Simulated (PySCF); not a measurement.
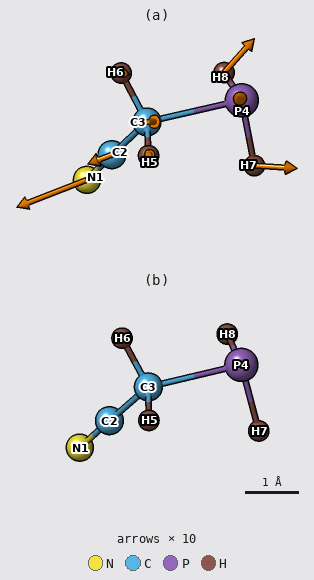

The structure of C₂H₄NP before (top) and after (bottom) a relaxation, at one scale. The orange arrows give the displacements, magnified 10 times.

A ball-and-stick model, seen from a free direction.

The start comes from GFN2-xTB. Its atoms were then displaced at random by about 0.01 Å.

All numbers below come from PBE0-D3(BJ)/def2-SVP geometry optimisation, gas phase (PySCF 2.14.0, density-fitted response routines). 

Question: Summarise the run.

Answer: The atom that moves furthest after the best rigid fit is N1 (0.15 Å). Largest moves by element: N 0.15 Å, H 0.09 Å, C 0.05 Å, P 0.04 Å. Among the contacts that change: C3–P4 1.933 → 1.881 Å, N1–C2 1.120 → 1.158 Å, P4–H7 1.390 → 1.427 Å, C2–C3 1.428 → 1.449 Å. Among the angles between lasting bonds that change: C2–C3–P4 109.8° → 115.3°, H5–C3–H6 109.8° → 106.6°, C3–P4–H7 94.1° → 96.3°. The energy falls by 17.9 kJ/mol in 5 geometry steps. Cost: 17 s on 1 thread of Arm Neoverse N1 (shared host).
